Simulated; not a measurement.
# O on W(100): change of the work function

Wanted: Δφ(θ) for O/W(100), starting from the hollow site.

Program: an electronic-structure code. Level of theory: plane-wave DFT, PBE, built-in PAW. Results are calculated unless marked as measured.

### Step 1. The structure

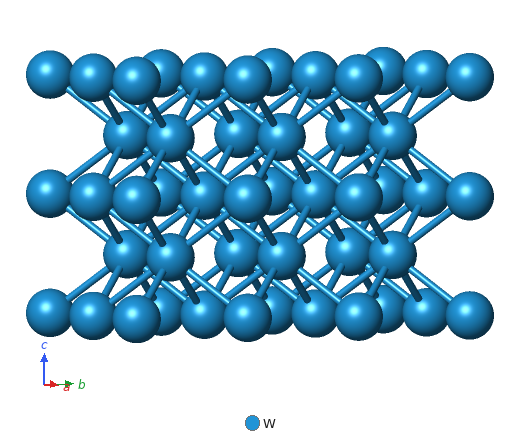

Start, viewed from the side, with the c axis up; tungsten blue. 2×3×1 cells are drawn. Some periodic images of atoms are drawn too.

The cell holds 5 atoms: 5 W. Its edges and angles: a = 3.160 Å, b = 3.160 Å, c = 24.320 Å, α = 90.0°, β = 90.0°, γ = 90.0°. Vacuum lies along c.

### Step 2. The clean slab

The bare slab comes first, as the zero from which every change is counted. The two lowest layers are held at bulk places and the upper ones relax. The dipole correction removes the false field that a one-sided slab makes across the periodic vacuum, so each face gets a flat vacuum level of its own.

input.yaml

```yaml
crystal:
  lattice:
    - [3.16, 0.0, 0.0]
    - [0.0, 3.16, 0.0]
    - [0.0, 0.0, 24.32]
  atoms:
    - { symbol: W, position: [0.0, 0.0, 0.3700657895] }
    - { symbol: W, position: [0.5, 0.5, 0.4350328947] }
    - { symbol: W, position: [0.0, 0.0, 0.5] }
    - { symbol: W, position: [0.5, 0.5, 0.5649671053] }
    - { symbol: W, position: [0.0, 0.0, 0.6299342105] }
kpoints:
  mp_grid: { grid: [12, 12, 1] }
hamiltonian:
  xc: pbe
scf:
  occupations: { method: fermi_dirac, width: 0.1 }
  convergence: { dr2_threshold: 1.0e-08 }
efield:
  axis: 3
  dipole_correction: true
  ramp_position: 0.97
  ramp_width: 0.06
relax:
  f_tol: 0.02
  max_steps: 60
  constraints: [{ sites: [0, 1] }]
output:
  write_potential: true
  write_density: true
  volumetric_format: npy
```

Started as:

```
$ dft run input.yaml --threads 4 --pin off --max-ram 16384MiB --backend cpu --events-out ev --progress --plain --runs-dir out
```

Numbers of over 12 decimals in the logs are rounded to 6 here.

What it wrote:

```text
Engine: dft, aarch64-unknown-linux-gnu
Pseudopotentials: kind: paw
Pseudopotential: W, paw, valence charge 14, recommended cutoff 420 eV (normal), W.paw
Functional definition: PBE
  parameter kappa = 0.804
  parameter beta = 0.066725
  exchange = pbe_x(kappa = kappa, mu = beta*pi^2/3)
  correlation = pbe_c(beta = beta)
Crystal: 5 atoms, lattice volume = 242.850 Å³
Basis set: ecut = 420 eV, 4785 PW (Γ), exchange–correlation on 48×48×360 points (8 copies of the dense FFT grid, shifted against one another)
Bands: 42, of which v1, the nominal top of the filled ones, is band 35 counted from 1 (34 counted from 0)
Symmetry: 8 space group operations
k-points: 28 of 144
Non-local potential: W, projectors of the file, l = 0: 3, l = 1: 2, l = 2: 2, l = 3: 1
PAW form: soft (Blöchl's): semilocal exchange-correlation on the pseudo side does not see the compensation charge
PAW one-centre angular grid: W, 590 points (default); XC on 64 Gauss nodes
Initial density: superposition of atomic densities (neutral atoms: chi_scale 0, normalization atom), corrected by the library's trained network
Initial wavefunctions: pseudopotential atomic-orbital guess
Functional: x = pbe(κ = 0.804, μ = 0.219515), c = pbe(β = 0.066725)
SCF iter   1: F=—  HF=-51918.951096 eV  |F-HF|=—  |Δ(HF+E_count)|=         —  Δρ=5.95e-3  dr2=2.55e-1  ethr=1.77e-3  p=0.000 e·Å  D=6.81e-15 V/Å  ΔV_dip=-0.00 eV  dr2_dipole=1.36e-7  V_vac-E_F(+/−)=4.35/4.35 eV  ⟨swp⟩=8.6  Hψ=5700  notcnv=0
efield: sawtooth ramp at fractional position 0.9700 (set: `efield.ramp_position`, or a place that a band, a saddle search or an elastic batch's reference lends), width 0.0600; the density the first Hamiltonian is built on has a dipole p = 0.000 e·Å; the dipole correction subtracts the counter field D = 6.81e-15 V/Å, which shifts the + side's vacuum level by -0.00 eV against the − side's; the planar-averaged density in the ramp window peaks in size at 1.3e-5 e/Å³
preconditioner: auto → LDOS  [metal: Δε(μ)=0.012 eV  Ē_g=4.218 eV  σ=0.100 eV  W_gap=0.03  n_scr=44 (ndim 8)  ℏωp=13.1 eV  f_vac=0.578  D(μ)=6.08/eV (n_scr^D=36)  β→1.0]
SCF iter   2: F=—  HF=-51918.934199 eV  |F-HF|=—  |Δ(HF+E_count)|=   1.69e-2  Δρ=4.40e-3  dr2=1.09e-1  ethr=3.64e-4  p=0.000 e·Å  D=4.17e-6 V/Å  ΔV_dip=-0.00 eV  dr2_dipole=3.08e-7  V_vac-E_F(+/−)=4.26/4.26 eV  ⟨swp⟩=2.3  Hψ=2028  notcnv=0
SCF iter   3: F=—  HF=-51918.923002 eV  |F-HF|=—  |Δ(HF+E_count)|=   1.12e-2  Δρ=1.09e-3  dr2=7.42e-3  ethr=1.56e-4  p=0.000 e·Å  D=2.29e-6 V/Å  ΔV_dip=-0.00 eV  dr2_dipole=1.82e-8  V_vac-E_F(+/−)=4.26/4.26 eV  ⟨swp⟩=2.0  Hψ=1782  notcnv=0
SCF iter   4: F=—  HF=-51918.923165 eV  |F-HF|=—  |Δ(HF+E_count)|=   1.63e-4  Δρ=3.17e-4  dr2=3.30e-4  ethr=1.06e-5  p=0.000 e·Å  D=1.72e-6 V/Å  ΔV_dip=-0.00 eV  dr2_dipole=1.10e-9  V_vac-E_F(+/−)=4.24/4.24 eV  ⟨swp⟩=2.3  Hψ=1596  notcnv=0
SCF iter   5: F=—  HF=-51918.923261 eV  |F-HF|=—  |Δ(HF+E_count)|=   9.64e-5  Δρ=1.24e-4  dr2=3.15e-5  ethr=4.72e-7  p=0.000 e·Å  D=1.00e-6 V/Å  ΔV_dip=-0.00 eV  dr2_dipole=1.38e-10  V_vac-E_F(+/−)=4.23/4.23 eV  ⟨swp⟩=3.1  Hψ=2006  notcnv=0
SCF iter   6: F=—  HF=-51918.923293 eV  |F-HF|=—  |Δ(HF+E_count)|=   3.16e-5  Δρ=4.17e-5  dr2=4.78e-6  ethr=4.50e-8  p=0.000 e·Å  D=1.96e-7 V/Å  ΔV_dip=-0.00 eV  dr2_dipole=5.97e-16  V_vac-E_F(+/−)=4.23/4.23 eV  ⟨swp⟩=2.6  Hψ=2033  notcnv=0
SCF iter   7: F=—  HF=-51918.923579 eV  |F-HF|=—  |Δ(HF+E_count)|=   2.87e-4  Δρ=1.09e-5  dr2=2.41e-7  ethr=6.83e-9  p=0.000 e·Å  D=5.72e-8 V/Å  ΔV_dip=-0.00 eV  dr2_dipole=9.73e-12  V_vac-E_F(+/−)=4.23/4.23 eV  ⟨swp⟩=3.0  Hψ=2273  notcnv=0
SCF iter   8: F=—  HF=-51918.923580 eV  |F-HF|=—  |Δ(HF+E_count)|=   8.23e-7  Δρ=2.94e-6  dr2=3.54e-8  ethr=3.44e-10  p=-0.000 e·Å  D=-2.19e-9 V/Å  ΔV_dip=0.00 eV  dr2_dipole=1.09e-13  V_vac-E_F(+/−)=4.23/4.23 eV  ⟨swp⟩=3.1  Hψ=2343  notcnv=0
SCF iter   9: F=-51918.923580 eV  HF=-51918.923580 eV  |F-HF|=8.37e-9  |Δ(HF+E_count)|=   5.98e-8  Δρ=8.67e-7  dr2=5.35e-9  ethr=1.43e-11  p=-0.000 e·Å  D=-1.94e-8 V/Å  ΔV_dip=0.00 eV  dr2_dipole=1.47e-12  V_vac-E_F(+/−)=4.23/4.23 eV  ⟨swp⟩=11.4  Hψ=8999  notcnv=0
SCF 1 converged in 9 iterations: F = -51918.923580 eV  dr2 = 5.35e-9
  greatest PAW one-centre occupation: 1.000 electrons in one spin orbital (limit 2), on the W atom at site 0 (counted from 0), in its partial waves of l = 0
relax step   1: F+E_penalty+E_count = -51918.92358024 eV  Δ(F+E_penalty+E_count) = +0.000e0 eV  max|allowed force component| = 1.592e0 eV/Å  Δτ_max = 0.0000 Å  (9 SCF iters, accepted)
Initial density: handed on by an earlier stage of this run
Initial wavefunctions: those handed on with the density
SCF iter   1: F=—  HF=-51918.860680 eV  |F-HF|=—  |Δ(HF+E_count)|=         —  Δρ=1.54e-2  dr2=6.16e0  ethr=3.10e-3  p=-0.000 e·Å  D=-1.58e-7 V/Å  ΔV_dip=0.00 eV  dr2_dipole=1.87e0  V_vac-E_F(+/−)=4.30/4.30 eV  ⟨swp⟩=6.5  Hψ=3751  notcnv=0
efield: sawtooth ramp at fractional position 0.9700 (set: `efield.ramp_position`, or a place that a band, a saddle search or an elastic batch's reference lends), width 0.0600; the density the first Hamiltonian is built on has a dipole p = -0.000 e·Å; the dipole correction subtracts the counter field D = -1.58e-7 V/Å, which shifts the + side's vacuum level by +0.00 eV against the − side's; the planar-averaged density in the ramp window peaks in size at 1.5e-6 e/Å³
preconditioner: auto → LDOS  [metal: Δε(μ)=0.006 eV  Ē_g=4.379 eV  σ=0.100 eV  W_gap=0.01  n_scr=44 (ndim 8)  ℏωp=13.1 eV  f_vac=0.587  D(μ)=5.24/eV (n_scr^D=14)  β→1.0]
SCF iter   2: F=—  HF=-51918.713984 eV  |F-HF|=—  |Δ(HF+E_count)|=   1.47e-1  Δρ=5.16e-3  dr2=4.47e-1  ethr=3.10e-3  p=0.010 e·Å  D=7.11e-3 V/Å  ΔV_dip=-0.17 eV  dr2_dipole=4.53e-2  V_vac-E_F(+/−)=4.02/4.20 eV  ⟨swp⟩=2.5  Hψ=1825  notcnv=0
SCF iter   3: F=—  HF=-51918.691290 eV  |F-HF|=—  |Δ(HF+E_count)|=   2.27e-2  Δρ=2.17e-3  dr2=7.74e-2  ethr=6.38e-4  p=0.001 e·Å  D=9.34e-4 V/Å  ΔV_dip=-0.02 eV  dr2_dipole=4.37e-3  V_vac-E_F(+/−)=4.21/4.23 eV  ⟨swp⟩=2.5  Hψ=1825  notcnv=0
SCF iter   4: F=—  HF=-51918.684666 eV  |F-HF|=—  |Δ(HF+E_count)|=   6.62e-3  Δρ=4.62e-4  dr2=2.96e-3  ethr=1.11e-4  p=0.004 e·Å  D=2.87e-3 V/Å  ΔV_dip=-0.07 eV  dr2_dipole=7.96e-4  V_vac-E_F(+/−)=4.16/4.23 eV  ⟨swp⟩=2.2  Hψ=1741  notcnv=0
SCF iter   5: F=—  HF=-51918.684365 eV  |F-HF|=—  |Δ(HF+E_count)|=   3.01e-4  Δρ=1.49e-4  dr2=1.60e-4  ethr=4.23e-6  p=0.004 e·Å  D=3.15e-3 V/Å  ΔV_dip=-0.08 eV  dr2_dipole=3.00e-6  V_vac-E_F(+/−)=4.15/4.23 eV  ⟨swp⟩=2.4  Hψ=1933  notcnv=0
[...]
SCF iter   6: F=—  HF=-51919.034438 eV  |F-HF|=—  |Δ(HF+E_count)|=   2.45e-6  Δρ=3.86e-5  dr2=9.60e-6  ethr=8.13e-8  p=0.007 e·Å  D=5.01e-3 V/Å  ΔV_dip=-0.12 eV  dr2_dipole=2.38e-6  V_vac-E_F(+/−)=4.13/4.25 eV  ⟨swp⟩=2.0  Hψ=1754  notcnv=0
SCF iter   7: F=—  HF=-51919.034732 eV  |F-HF|=—  |Δ(HF+E_count)|=   2.94e-4  Δρ=1.68e-5  dr2=1.14e-6  ethr=1.37e-8  p=0.006 e·Å  D=4.83e-3 V/Å  ΔV_dip=-0.12 eV  dr2_dipole=2.79e-7  V_vac-E_F(+/−)=4.13/4.25 eV  ⟨swp⟩=2.3  Hψ=1674  notcnv=0
SCF iter   8: F=—  HF=-51919.034732 eV  |F-HF|=—  |Δ(HF+E_count)|=   3.20e-7  Δρ=6.21e-6  dr2=1.03e-7  ethr=1.62e-9  p=0.006 e·Å  D=4.79e-3 V/Å  ΔV_dip=-0.12 eV  dr2_dipole=1.66e-10  V_vac-E_F(+/−)=4.13/4.25 eV  ⟨swp⟩=2.5  Hψ=1992  notcnv=0
SCF iter   9: F=—  HF=-51919.034733 eV  |F-HF|=—  |Δ(HF+E_count)|=   1.32e-7  Δρ=2.55e-6  dr2=3.68e-8  ethr=1.43e-11  p=0.006 e·Å  D=4.77e-3 V/Å  ΔV_dip=-0.12 eV  dr2_dipole=6.24e-10  V_vac-E_F(+/−)=4.13/4.25 eV  ⟨swp⟩=12.2  Hψ=9836  notcnv=0
SCF iter  10: F=-51919.034733 eV  HF=-51919.034733 eV  |F-HF|=8.15e-9  |Δ(HF+E_count)|=   8.21e-9  Δρ=7.82e-7  dr2=2.91e-9  ethr=1.43e-11  p=0.006 e·Å  D=4.77e-3 V/Å  ΔV_dip=-0.12 eV  dr2_dipole=2.47e-11  V_vac-E_F(+/−)=4.13/4.25 eV  ⟨swp⟩=9.2  Hψ=8766  notcnv=0
SCF 3 converged in 10 iterations: F = -51919.034733 eV  dr2 = 2.91e-9
relax step   3: F+E_penalty+E_count = -51919.03473260 eV  Δ(F+E_penalty+E_count) = -1.112e-1 eV  max|allowed force component| = 2.016e-1 eV/Å  Δτ_max = 0.0990 Å  (10 SCF iters, accepted)
SCF iter   1: F=—  HF=-51919.036582 eV  |F-HF|=—  |Δ(HF+E_count)|=         —  Δρ=7.31e-4  dr2=7.74e-3  ethr=3.62e-4  p=0.006 e·Å  D=4.77e-3 V/Å  ΔV_dip=-0.12 eV  dr2_dipole=1.41e-3  V_vac-E_F(+/−)=4.13/4.25 eV  ⟨swp⟩=1.9  Hψ=1723  notcnv=0
efield: sawtooth ramp at fractional position 0.9700 (set: `efield.ramp_position`, or a place that a band, a saddle search or an elastic batch's reference lends), width 0.0600; the density the first Hamiltonian is built on has a dipole p = 0.006 e·Å; the dipole correction subtracts the counter field D = 4.77e-3 V/Å, which shifts the + side's vacuum level by -0.12 eV against the − side's; the planar-averaged density in the ramp window peaks in size at 2.1e-6 e/Å³
preconditioner: auto → LDOS  [metal: Δε(μ)=0.017 eV  Ē_g=4.256 eV  σ=0.100 eV  W_gap=0.04  n_scr=44 (ndim 8)  ℏωp=13.1 eV  f_vac=0.581  D(μ)=6.09/eV (n_scr^D=36)  β→1.0]
SCF iter   2: F=—  HF=-51919.036463 eV  |F-HF|=—  |Δ(HF+E_count)|=   1.19e-4  Δρ=4.41e-4  dr2=2.28e-3  ethr=1.11e-5  p=0.006 e·Å  D=4.44e-3 V/Å  ΔV_dip=-0.11 eV  dr2_dipole=2.62e-5  V_vac-E_F(+/−)=4.14/4.25 eV  ⟨swp⟩=2.0  Hψ=1771  notcnv=0
SCF iter   3: F=—  HF=-51919.036284 eV  |F-HF|=—  |Δ(HF+E_count)|=   1.79e-4  Δρ=1.27e-4  dr2=1.73e-4  ethr=3.26e-6  p=0.006 e·Å  D=4.65e-3 V/Å  ΔV_dip=-0.11 eV  dr2_dipole=2.42e-8  V_vac-E_F(+/−)=4.14/4.25 eV  ⟨swp⟩=2.1  Hψ=1634  notcnv=0
SCF iter   4: F=—  HF=-51919.036259 eV  |F-HF|=—  |Δ(HF+E_count)|=   2.49e-5  Δρ=2.81e-5  dr2=2.75e-6  ethr=2.47e-7  p=0.006 e·Å  D=4.59e-3 V/Å  ΔV_dip=-0.11 eV  dr2_dipole=2.07e-8  V_vac-E_F(+/−)=4.14/4.25 eV  ⟨swp⟩=3.1  Hψ=1945  notcnv=0
SCF iter   5: F=—  HF=-51919.036537 eV  |F-HF|=—  |Δ(HF+E_count)|=   2.78e-4  Δρ=1.20e-5  dr2=5.50e-7  ethr=3.93e-9  p=0.006 e·Å  D=4.56e-3 V/Å  ΔV_dip=-0.11 eV  dr2_dipole=7.15e-9  V_vac-E_F(+/−)=4.14/4.25 eV  ⟨swp⟩=2.9  Hψ=2276  notcnv=0
SCF iter   6: F=—  HF=-51919.036538 eV  |F-HF|=—  |Δ(HF+E_count)|=   4.48e-7  Δρ=5.04e-6  dr2=1.34e-7  ethr=7.85e-10  p=0.006 e·Å  D=4.56e-3 V/Å  ΔV_dip=-0.11 eV  dr2_dipole=2.24e-9  V_vac-E_F(+/−)=4.14/4.25 eV  ⟨swp⟩=2.3  Hψ=1805  notcnv=0
SCF iter   7: F=—  HF=-51919.036538 eV  |F-HF|=—  |Δ(HF+E_count)|=   1.56e-7  Δρ=1.69e-6  dr2=1.86e-8  ethr=1.91e-10  p=0.006 e·Å  D=4.56e-3 V/Å  ΔV_dip=-0.11 eV  dr2_dipole=2.72e-10  V_vac-E_F(+/−)=4.14/4.25 eV  ⟨swp⟩=2.4  Hψ=1669  notcnv=0
SCF iter   8: F=-51919.036538 eV  HF=-51919.036538 eV  |F-HF|=9.17e-10  |Δ(HF+E_count)|=   2.06e-8  Δρ=2.85e-7  dr2=4.76e-10  ethr=1.43e-11  p=0.006 e·Å  D=4.56e-3 V/Å  ΔV_dip=-0.11 eV  dr2_dipole=4.89e-11  V_vac-E_F(+/−)=4.14/4.25 eV  ⟨swp⟩=11.2  Hψ=8810  notcnv=0
SCF 4 converged in 8 iterations: F = -51919.036538 eV  dr2 = 4.76e-10
relax step   4: F+E_penalty+E_count = -51919.03653794 eV  Δ(F+E_penalty+E_count) = -1.805e-3 eV  max|allowed force component| = 1.013e-2 eV/Å  Δτ_max = 0.0132 Å  (8 SCF iters, accepted)
NSCF: frozen V_eff on 28 k-points
the band table was solved once a step of the walk had ended and its energy, with any forces and stress, was formed, with the checks that follow a solve (5706 applications of the Hamiltonian). They found nothing against the state; the energy, forces and stress were not computed again (output.eigenvalues in the input reference)
WARN: The output density's exchange-correlation potential varies sharply where the density is thin. Do not read a vacuum level from v_tot or v_xc, or from such a field of the output density. On a cell that repeats whose density bears no net charge and no dipole along the vacuum's axis use v_es (v_loc + v_h of the components); under efield.dipole_correction with no amplitude use v_es + v_field, which holds any externa [...]
SCF converged after 8 iterations
Free energy (F): -51919.036538 eV
Harris-Foulkes:  -51919.036538 eV  (|F-HF|=9.17e-10)
Internal energy: -51918.841452 eV  (E = F + TS)
E sigma→0 (E₀):  -51918.938995 eV
Entropy (-TS):   -0.195086 eV (-39.017 meV/atom)
Fermi energy:    4.625999 eV
Dipole field:    D = 0.004553 V/Å  (p = 0.006111 e·Å, saw-weighted, corrected)
Work function:   Φ+ = 4.1402 eV   Φ− = 4.2509 eV
Levels:          The Fermi level and band energies are counted from a zero that moves with the ramp; work functions are not
--- Per-component energies (eV) ---
  E_band       = -1645.874117
  E_kinetic    = 2239.392053
  E_local      = -86026.431704  (includes V_loc(G=0)·N_el)
  E_nonlocal   = 8.030762
  E_hartree    = 41971.393780
  E_xc         = -1327.462600
  E_vxc        = -1184.410986  (∫ρ·V_xc dr)
  E_paw        = -42812.968297  (= ΣΔE_a)
  E_vpaw       = -625.239658  (= ΣTr[D̂ρ^β])
  E_aug_tail   = -0.000292  (compensation charges beyond the density's cutoff)
  E_efield     = 0.000014  (sawtooth field / dipole correction)
  E_vefield    = 0.001484  (∫n·V_field dr)
  E_ewald      = 34029.204834
  E_smearing   = -0.195086  (= −TS)
  E_closure    = -0.000000  (closes the sum)
  Σ components = -51919.036538   (vs F -51919.036538, Δ=0.00e0)
--- Forces (eV/Å), atoms counted from 1 ---
  atom   1  W      0.00000000    -0.00000000     1.17619827
  atom   2  W     -0.00000000     0.00000000    -1.16365842
  atom   3  W      0.00000000     0.00000000     0.00643896
  atom   4  W     -0.00000000     0.00000000    -0.00883341
  atom   5  W     -0.00000000     0.00000000    -0.01013391
  max |Σ_I F_I| component: 1.15e-5 eV/Å
--- Band table (eV; the first three rows and the last of 28) ---
  k-point 0: bands = [... 31 lower, 3.9668, 3.9668, 4.2629, 4.3964, 4.5526, 4.7209, 4.7256, 4.7256, ... 3 higher]
  k-point 1: bands = [... 31 lower, 3.9951, 4.0760, 4.0848, 4.3099, 4.4402, 4.6657, 5.2346, 5.2855, ... 3 higher]
  k-point 2: bands = [... 31 lower, 3.8308, 3.8974, 3.9275, 4.0569, 4.7980, 5.0730, 5.4757, 5.6383, ... 3 higher]
  k-point 27: bands = [... 31 lower, 3.6812, 3.6812, 6.3929, 6.3929, 6.4506, 6.5904, 7.0051, 7.0051, ... 3 higher]
--- Relaxed structure (4 steps of the walk, 3 accepted, 0 SCFs on fresh bases) ---
  F+E_penalty+E_count = -51919.03653794 eV   max|allowed force component| = 1.013e-2 eV/Å
  atoms:
    - { symbol: W, position: [0.0, 0.0, 0.3700657895] }
    - { symbol: W, position: [0.500000, 0.500000, 0.435033] }
    - { symbol: W, position: [0, 0, 0.499966] }
    - { symbol: W, position: [0.500000, 0.500000, 0.567590] }
    - { symbol: W, position: [-5.274927382685451e-18, 0, 0.626407] }
```

It took 29 s on 4 threads of Arm Neoverse V1, shared host; peak memory 0.63 GiB; 1.9 min of CPU time.

Relaxation path:

```csv
step,energy less that of the first step (eV),largest force component (eV/Å)
1,0.0000,1.5923
2,0.2389,2.9711
3,-0.1112,0.2016
4,-0.1130,0.0101
```

Relaxation step 2 was tried and not accepted.

The run keeps the 8 symmetry operations that it works with, so distortions that break them were not tested.

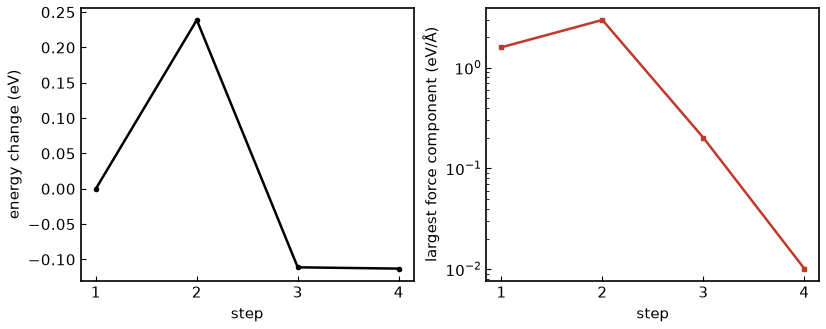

Energy and largest force along the relaxation.

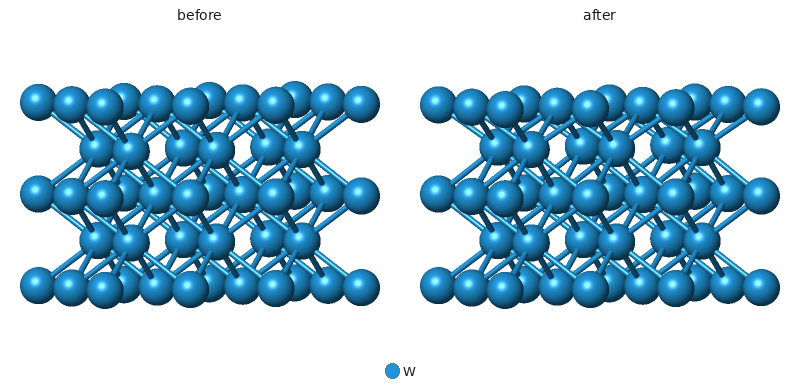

The structure before and after the relaxation, drawn at the same scale.

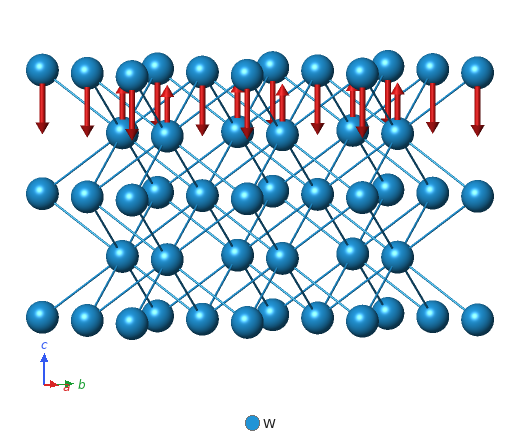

Displacements in the relaxation, exaggerated; the longest in the cell stands for 0.09 Å. 2×3×1 cells are drawn. Some periodic images of atoms are drawn too.

The atoms that moved most (Å):

```
atom     dx     dy      dz  length
  W5  0.000  0.000  -0.086   0.086
  W4  0.000  0.000   0.064   0.064
```

Final coordinates:

```xyz
5
Lattice="3.1600 0.0000 0.0000 0.0000 3.1600 0.0000 0.0000 0.0000 24.3200" Properties=species:S:1:pos:R:3
W     0.0000    0.0000    9.0000
W     1.5800    1.5800   10.5800
W     0.0000    0.0000   12.1592
W     1.5800    1.5800   13.8038
W     0.0000    0.0000   15.2342
```

Numbers from this step:

- energy at zero smearing: -51918.9390 eV
- work function, upper face: 4.140 eV
- work function, lower face: 4.251 eV
- dipole along the normal: 0.006111 e·Å
- step between the vacuum levels: -0.1107 eV

Running mean over 1.58 Å of the planar mean; the ramp of the sawtooth is left out. Electron's electrostatic potential energy less the Fermi level against z:

```
z (Å)  electron's electrostatic potential energy less the Fermi level (eV)
    4                                                                 4.25
    6                                                                 4.16
    8                                                                -2.58
   10                                                                -12.4
   12                                                                -12.6
   14                                                                -13.4
   16                                                                -5.21
   18                                                                 3.99
   20                                                                 4.14
```

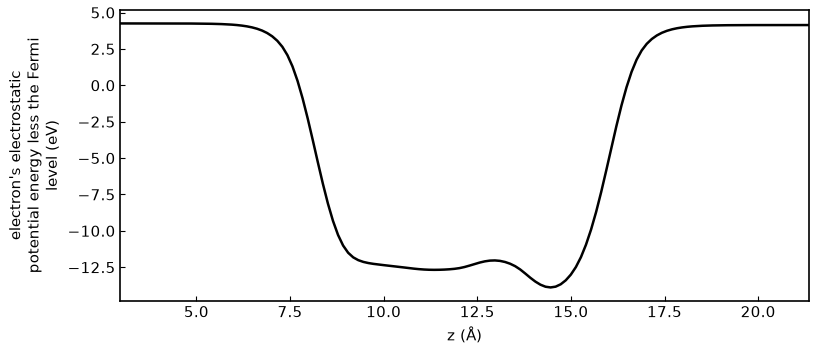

Electron's electrostatic potential energy less the Fermi level against z.

The relaxation took 4 steps and lowered the energy by 0.11 eV; the largest force on the free atoms ends at 0.010 eV/Å.

The work function of the upper face is 4.14 eV.

(Continued in part 2 of 4.)

[Logs are printed without paths, hosts, clocks, repeated set-up lines and the standing remarks that a program may print on its own settings, such as how far it seeks lower states.]

[Hosts, paths, dates, database ids (printed as entryN), source tags and the programs' standing remarks are cut or masked in the printed files.]

[Maps of the electrostatic potential energy from the program leave out the sawtooth potential of an applied field or a dipole correction, so their vacuum need not be flat; planar profiles and work functions include it.]
